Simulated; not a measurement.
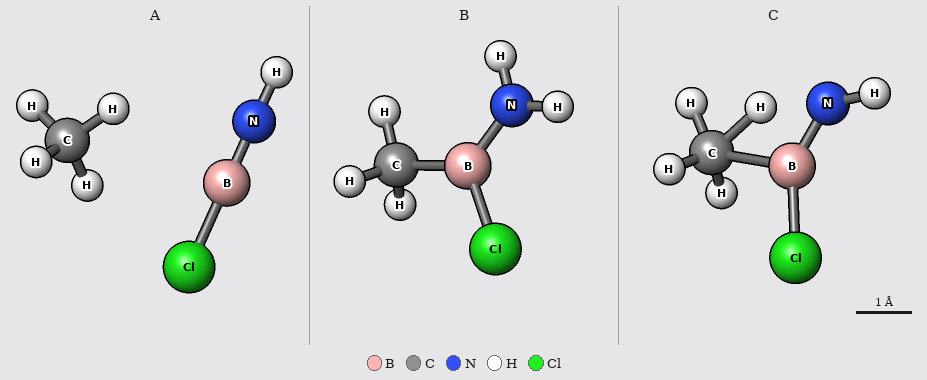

Three geometries of CH5BClN: a saddle point and the two minima that it joins, in shuffled order. The picture is a ball-and-stick view, seen from a free direction. Sticks join atoms that are closer than about 1.2 times the sum of their covalent radii (a little more with hydrogen).

Stationary points at PBE0-D4/def2-TZVP, single-point energies with CCSD(T)/CBS (def2-TZVPP where no basis is named). The energies are electronic, without zero-point or thermal terms, and both ends are the minima reached downhill from the saddle, with any fragments still in contact. CCSD(T)/CBS stands for a frozen-core estimate: MP2 correlation extrapolated from def2-TZVPP and def2-QZVPP, CCSD(T) minus MP2 from the smaller set.

Q: Which frame is the transition state, what reaction does it lead through, and what barrier is to be expected?

A: Frame C is the saddle point. Counted by bonded pieces, B holds CH₅BClN and A holds BHNCl + CH₄. From B over the saddle to A, a bond forms: C–H (2.83 → 1.27 → 1.09 Å). Bonds break: B–C (1.56 → 1.82 → 3.70 Å), H–N (1.01 → 1.47 → 3.13 Å). The saddle has one imaginary mode, 1086i cm⁻¹. With CCSD(T)/CBS the barrier is 3.67 eV from B and 1.87 eV from A, and A lies 1.81 eV above B.

Cost: 3 of the runs behind this (PBE0-D4/def2-TZVP vibrational analysis; inputs of 9 atoms) took 57 to 64 s of wall time each, on 4 threads of Arm Neoverse V1. Launch command: `dft run in.yaml --threads 4 --pin off --events-out ev --progress --plain --max-ram 9574MiB`. The hosts were shared with other jobs. The program was a development build.
